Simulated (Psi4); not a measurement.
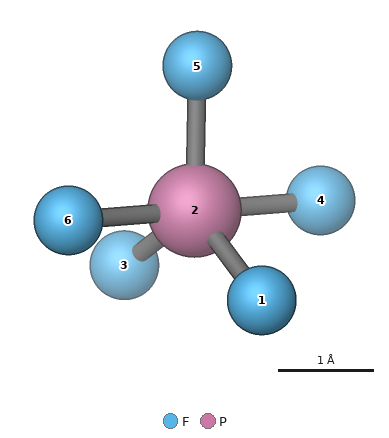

The structure as given in the input (ball-and-stick view, seen at a tilt; atoms are numbered from 1 in the order of the input). Bond lengths as drawn: F–P 1.54 to 1.58 Å.

## PF₅: energy and gradient calculation

The run: energy and gradient calculation of PF₅, SMILES FP(F)(F)(F)F. Method and program: revPBE/cc-pVDZ, RKS (Psi4 1.11).

The geometry comes from this level: PBE0-D4/def2-TZVP.

Input file (f5p.inp)
```
memory 2200 mb

molecule mol {
  0 1
  F     -0.029730    -1.188600     0.981750
  P      0.000000     0.000000     0.000000
  F     -1.313890     0.531260    -0.607420
  F      0.153700    -1.003060    -1.209740
  F      1.343610     0.657350    -0.374340
  F     -0.153690     1.003060     1.209740
  symmetry c1
}

set basis cc-pVDZ
set puream true
set e_convergence 1e-09
set d_convergence 1e-08
set scf_type pk
set dft_radial_points 99
set dft_spherical_points 590

e = gradient('revpbe')
```

Run on 1 thread of Intel Xeon @ 2.90GHz (Ice Lake), 192 GiB of memory available, shared host.

Run as:
```bash
psi4 f5p.inp f5p.out -n 1
```

The program's output
```
Psi4 1.11 release

gradient() will perform analytic gradient computation.

   => Loading Basis Set <=

    Name: CC-PVDZ
    Role: ORBITAL
    Keyword: BASIS

         ---------------------------------------------------------
                                   SCF
                              RKS Reference
                        1 Threads,   2098 MiB Core
         ---------------------------------------------------------

  ==> Geometry <==

    Molecular point group: c1
    Full point group: C1

    Geometry (in Angstrom), charge = 0, multiplicity = 1:

       Center              X                  Y                   Z               Mass
    ------------   -----------------  -----------------  -----------------  -----------------
         F           -0.029730000000    -1.188601508219     0.981751508219    18.998403162730
         P            0.000000000000    -0.000001508219     0.000001508219    30.973761998420
         F           -1.313890000000     0.531258491781    -0.607418491781    18.998403162730
         F            0.153700000000    -1.003061508219    -1.209738491781    18.998403162730
         F            1.343610000000     0.657348491781    -0.374338491781    18.998403162730
         F           -0.153690000000     1.003058491781     1.209741508219    18.998403162730

  Running in c1 symmetry.

  Rotational constants: A =      0.12440  B =      0.10375  C =      0.10375 [cm^-1]
  Rotational constants: A =   3729.55711  B =   3110.27357  C =   3110.24630 [MHz]
  Nuclear repulsion =  407.732982452715078

  Charge       = 0
  Multiplicity = 1
  Electrons    = 60
  Nalpha       = 30
  Nbeta        = 30

  ==> Algorithm <==

  SCF Algorithm Type is PK.
  DIIS enabled.
  MOM disabled.
  Fractional occupation disabled.
  Guess Type is SAD.
  Energy threshold   = 1.00e-09
  Density threshold  = 1.00e-08
  Integral threshold = 1.00e-12

  ==> Primary Basis <==

  Basis Set: CC-PVDZ
    Blend: CC-PVDZ
    Number of shells: 38
    Number of basis functions: 88
    Number of Cartesian functions: 94
    Spherical Harmonics?: true
    Max angular momentum: 2

  ==> DFT Potential <==

   => LibXC <=

    Version 7.1.2

   => Composite Functional: REVPBE <=

    revPBE GGA Exchange-Correlation Functional

    Deriv               =              1
    GGA                 =           TRUE
    Meta                =          FALSE

    Exchange Hybrid     =          FALSE
    MP2 Hybrid          =          FALSE

   => Exchange Functionals <=

    1.0000   XC_GGA_X_PBE_R

   => Correlation Functionals <=

    1.0000     XC_GGA_C_PBE

   => LibXC Density Thresholds  <==

    XC_GGA_C_PBE:  1.00E-12
    XC_GGA_X_PBE_R:  1.00E-15

   => Molecular Quadrature <=

    Radial Scheme          =       TREUTLER
    Pruning Scheme         =           NONE
    Nuclear Scheme         =       TREUTLER

    Blocking Scheme        =         OCTREE
    BS radius alpha        =              1
    Pruning alpha          =              1
    Radial Points          =             99
    Spherical Points       =            590
    Total Points           =         334111
    Total Blocks           =           2478
    Max Points             =            256
    Max Functions          =             88
    Weights Tolerance      =       1.00E-15

  ==> Integral Setup <==

  Using in-core PK algorithm.
   Calculation information:
      Number of atoms:                   6
      Number of AO shells:              38
      Number of primitives:            160
      Number of atomic orbitals:        94
      Number of basis functions:        88

      Integral cutoff                 1.00e-12
      Number of threads:                 1

  Performing in-core PK
  Using 15338972 doubles for integral storage.
  We computed 256090 shell quartets total.
  Whereas there are 274911 unique shell quartets.

  ==> DiskJK: Disk-Based J/K Matrices <==

    J tasked:                  Yes
    K tasked:                   No
    wK tasked:                  No
    Memory [MiB]:              898
    Schwarz Cutoff:          1E-12

  Cached 100.0% of DFT collocation blocks in 0.659 [GiB].

  Minimum eigenvalue in the overlap matrix is 2.7716773488E-02.
  Reciprocal condition number of the overlap matrix is 8.4645154885E-03.
    Using symmetric orthogonalization.

  ==> Pre-Iterations <==

  SCF Guess: Superposition of Atomic Densities via on-the-fly atomic UHF (no occupation information).

   -------------------------
    Irrep   Nso     Nmo
   -------------------------
     A         88      88
   -------------------------
    Total      88      88
   -------------------------

  ==> Iterations <==

                        Total Energy        Delta E     RMS |[F,P]|

   @RKS iter SAD:  -840.58155153675091   -8.40582e+02   0.00000e+00
   @RKS iter   1:  -840.28124227424644    3.00309e-01   7.85285e-03 DIIS/ADIIS
   @RKS iter   2:  -840.02711510289089    2.54127e-01   1.28388e-02 DIIS/ADIIS
   @RKS iter   3:  -840.42793053411083   -4.00815e-01   6.47266e-04 DIIS/ADIIS
   @RKS iter   4:  -840.42882161268403   -8.91079e-04   3.08894e-04 DIIS/ADIIS
   @RKS iter   5:  -840.42902289414883   -2.01281e-04   1.13670e-04 DIIS/ADIIS
   @RKS iter   6:  -840.42905617794315   -3.32838e-05   7.18440e-06 DIIS
   @RKS iter   7:  -840.42905631776921   -1.39826e-07   6.44083e-07 DIIS
   @RKS iter   8:  -840.42905631879114   -1.02193e-09   2.96329e-08 DIIS
   @RKS iter   9:  -840.42905631879330   -2.16005e-12   1.24901e-08 DIIS
   @RKS iter  10:  -840.42905631879489   -1.59162e-12   3.16249e-09 DIIS
  Energy and wave function converged.

  ==> Post-Iterations <==

   Electrons on quadrature grid:
      Ntotal   =   59.9999984186 ; deviation = -1.581e-06

    Orbital Energies [Eh]
    ---------------------

    Doubly Occupied:

       1A    -76.614229     2A    -24.342507     3A    -24.342486
       4A    -24.342483     5A    -24.298448     6A    -24.298423
       7A     -6.563494     8A     -4.777421     9A     -4.777421
      10A     -4.774807    11A     -1.233500    12A     -1.169113
      13A     -1.169109    14A     -1.130987    15A     -1.097703
      16A     -0.639509    17A     -0.542821    18A     -0.542820
      19A     -0.527127    20A     -0.459328    21A     -0.459326
      22A     -0.445860    23A     -0.445858    24A     -0.421901
      25A     -0.404443    26A     -0.383611    27A     -0.364854
      28A     -0.364854    29A     -0.341363    30A     -0.341362

    Virtual:

      31A     -0.005743    32A      0.066623    33A      0.066628
      34A      0.190166    35A      0.301312    36A      0.341668
      37A      0.341669    38A      0.380877    39A      0.455536
      40A      0.455539    41A      0.674515    42A      0.674521
      43A      0.812319    44A      0.969178    45A      0.969181
      46A      1.064274    47A      1.064276    48A      1.084712
      49A      1.091913    50A      1.093877    51A      1.147556
      52A      1.147560    53A      1.189019    54A      1.309463
      55A      1.309466    56A      1.333262    57A      1.333263
      58A      1.467502    59A      2.004033    60A      2.108249
      61A      2.108259    62A      2.249692    63A      2.318544
      64A      3.327758    65A      3.363739    66A      3.363741
      67A      3.380382    68A      3.383425    69A      3.383427
      70A      3.383554    71A      3.383557    72A      3.392212
      73A      3.392213    74A      3.394125    75A      3.415630
      76A      3.425954    77A      3.425955    78A      3.427972
      79A      3.427973    80A      3.547632    81A      3.547636
      82A      3.661293    83A      3.712487    84A      3.712489
      85A      3.728588    86A      3.916828    87A      3.916833
      88A      4.082877

    Final Occupation by Irrep:
              A
    DOCC [    30 ]
    NA   [    30 ]
    NB   [    30 ]

  @RKS Final Energy:  -840.42905631879489

   => Energetics <=

    Nuclear Repulsion Energy =            407.7329824527150777
    One-Electron Energy =               -1978.9366157376127831
    Two-Electron Energy =                 806.3884140036718691
    DFT Exchange-Correlation Energy =     -75.6138370375690130
    Empirical Dispersion Energy =           0.0000000000000000
    VV10 Nonlocal Energy =                  0.0000000000000000
    Total Energy =                       -840.4290563187948919

Computation Completed

Properties will be evaluated at   0.000000,   0.000000,   0.000000 [a0]

Properties computed using the SCF density matrix

 Multipole Moments:

 ------------------------------------------------------------------------------------
     Multipole            Electronic (a.u.)      Nuclear  (a.u.)        Total (a.u.)
 ------------------------------------------------------------------------------------

 L = 1.  Multiply by 2.5417464519 to convert [e a0] to [Debye]
 Dipole X            :         -0.0000088           -0.0000000           -0.0000088
 Dipole Y            :         -0.0000118           -0.0000009           -0.0000128
 Dipole Z            :          0.0000110            0.0000009            0.0000119
 Magnitude           :                                                    0.0000196

 ------------------------------------------------------------------------------------

	total time  =         15 seconds =       0.25 minutes

         ------------------------------------------------------------
                                   SCF GRAD
         ------------------------------------------------------------

  ==> Geometry <==

    Molecular point group: c1
    Full point group: C1

    Geometry (in Angstrom), charge = 0, multiplicity = 1:

       Center              X                  Y                   Z               Mass
    ------------   -----------------  -----------------  -----------------  -----------------
         F           -0.029730000000    -1.188601508219     0.981751508219    18.998403162730
         P            0.000000000000    -0.000001508219     0.000001508219    30.973761998420
         F           -1.313890000000     0.531258491781    -0.607418491781    18.998403162730
         F            0.153700000000    -1.003061508219    -1.209738491781    18.998403162730
         F            1.343610000000     0.657348491781    -0.374338491781    18.998403162730
         F           -0.153690000000     1.003058491781     1.209741508219    18.998403162730

  Nuclear repulsion =  407.732982452715078

  ==> Basis Set <==

  Basis Set: CC-PVDZ
    Blend: CC-PVDZ
    Number of shells: 38
    Number of basis functions: 88
    Number of Cartesian functions: 94
    Spherical Harmonics?: true
    Max angular momentum: 2

  ==> DirectJKGrad: Integral-Direct SCF Gradients <==

    Gradient:                    1
    J tasked:                  Yes
    K tasked:                   No
    wK tasked:                  No
    Integrals threads:           1
    Schwarz Cutoff:          1E-12

  ==> DFT Potential <==

   => LibXC <=

    Version 7.1.2

   => Composite Functional: REVPBE <=

    revPBE GGA Exchange-Correlation Functional

    Deriv               =              1
    GGA                 =           TRUE
    Meta                =          FALSE

    Exchange Hybrid     =          FALSE
    MP2 Hybrid          =          FALSE

   => Exchange Functionals <=

    1.0000   XC_GGA_X_PBE_R

   => Correlation Functionals <=

    1.0000     XC_GGA_C_PBE

   => LibXC Density Thresholds  <==

    XC_GGA_C_PBE:  1.00E-12
    XC_GGA_X_PBE_R:  1.00E-15

   => Molecular Quadrature <=

    Radial Scheme          =       TREUTLER
    Pruning Scheme         =           NONE
    Nuclear Scheme         =       TREUTLER

    Blocking Scheme        =         OCTREE
    BS radius alpha        =              1
    Pruning alpha          =              1
    Radial Points          =             99
    Spherical Points       =            590
    Total Points           =         334111
    Total Blocks           =           2478
    Max Points             =            256
    Max Functions          =             88
    Weights Tolerance      =       1.00E-15

  -Total Gradient:
     Atom            X                  Y                   Z
    ------   -----------------  -----------------  -----------------
       1        0.001189940130     0.049382595644    -0.040795241563
       2       -0.000003629215    -0.000005312193     0.000004822743
       3        0.054637546323    -0.022066901531     0.025238999673
       4       -0.005321643166     0.034719981945     0.041877394078
       5       -0.055836048996    -0.027315081457     0.015554777923
       6        0.005318741745    -0.034723208655    -0.041876106808

	total time  =         19 seconds =       0.32 minutes

    Psi4 run time: 0:00:34.95
```

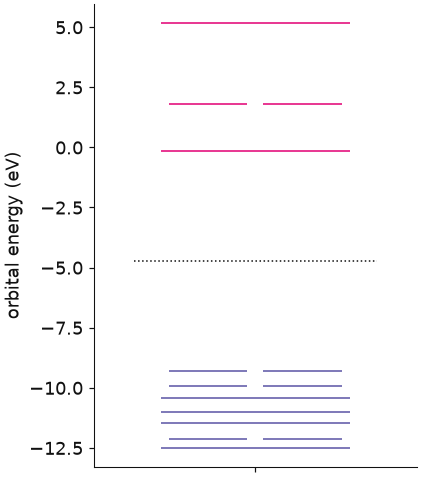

Orbital energies near the frontier; the dotted line parts filled from empty levels, and levels within 0.02 eV of each other stand side by side. Highest filled −9.29 eV, lowest empty −0.16 eV, 9.13 eV apart.

Summary

- outcome: converged
- total energy: −840.429056 hartree
- basis functions: 88
- largest force: 3.296 eV/Å
- HOMO: −9.29 eV
- LUMO: −0.16 eV
- dipole moment: 0.00 D
- wall time: 37 s
- peak memory: 1.1 GiB
